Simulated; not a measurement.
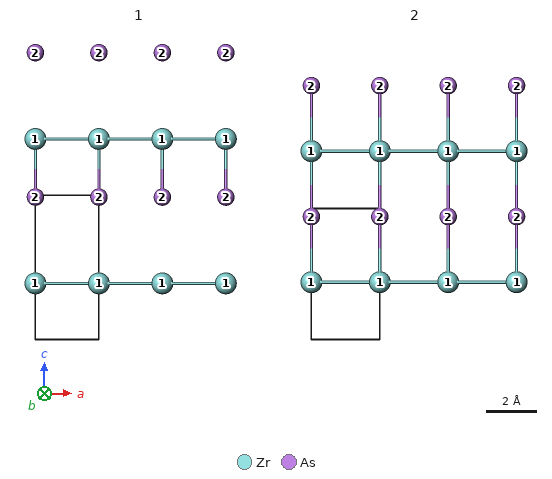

Two geometries of solid ZrAs (a generated structure, set up in P6mm), drawn at one scale. One is the start of a relaxation, the other its converged end. The picture is a ball-and-stick view of the cell of the calculation, repeated 3 × 1 × 2 with one cell outlined, seen along the b axis.

These are results of Kohn-Sham DFT of a periodic cell, HSE06, built-in PAW, not measurements. Set-up: plane-wave cutoff 420 eV; k-point mesh 5 × 5 × 3; occupations fermi-dirac; smearing width 0.05 eV; no spin polarisation; cell and atoms relaxed; force threshold 0.01 eV/Å; at most 40 steps.

### Which one is relaxed?

Structure 2 is the relaxed one. The run lets cell and atoms move. Over 6 accepted moves (8 points after the start) the energy falls by 638 meV per atom. The largest force component goes from 3.9 to 0.0011 eV/Å. The pressure goes from 18.30 to 0.02 GPa. The line search rejected the trial step at point 3 of the run. The SCF was repeated once at an unchanged geometry on a basis and grid sized afresh for the cell, which shifted the energy by 0.6 meV per atom at most. The largest moves relative to the cell, 0.26 Å, are those of Zr1 and As2. Zr1 goes along +c. Largest moves by element: Zr 0.26 Å, As 0.26 Å. The drawn cell changes as follows: a = b 2.949 → 3.177 Å (+7.7 %), c 5.810 → 5.272 Å (−9.3 %); the volume changes by +5.3 %. Some distances before and after: Zr1–As2 3.471 → 2.636 Å, Zr1–As2 (another image) 2.339 → 2.636 Å, Zr1–Zr1 2.949 → 3.177 Å. New bonds form, among them: Zr1–As2 (3.47 → 2.64 Å). The space group (tolerance 0.01 Å) goes from P6mm (No. 183) to P6/mmm (No. 191).

Limits of the set-up: the k-point mesh is coarse for a cell with partly filled bands.

Cost: the HSE06 cell relaxation behind this (2 atoms in its input) took 98 s of wall time on one NVIDIA H100 GPU, with 2 threads of AMD EPYC 7R13 (Zen 3). The host was shared, so the time is rough. The program was a development build.
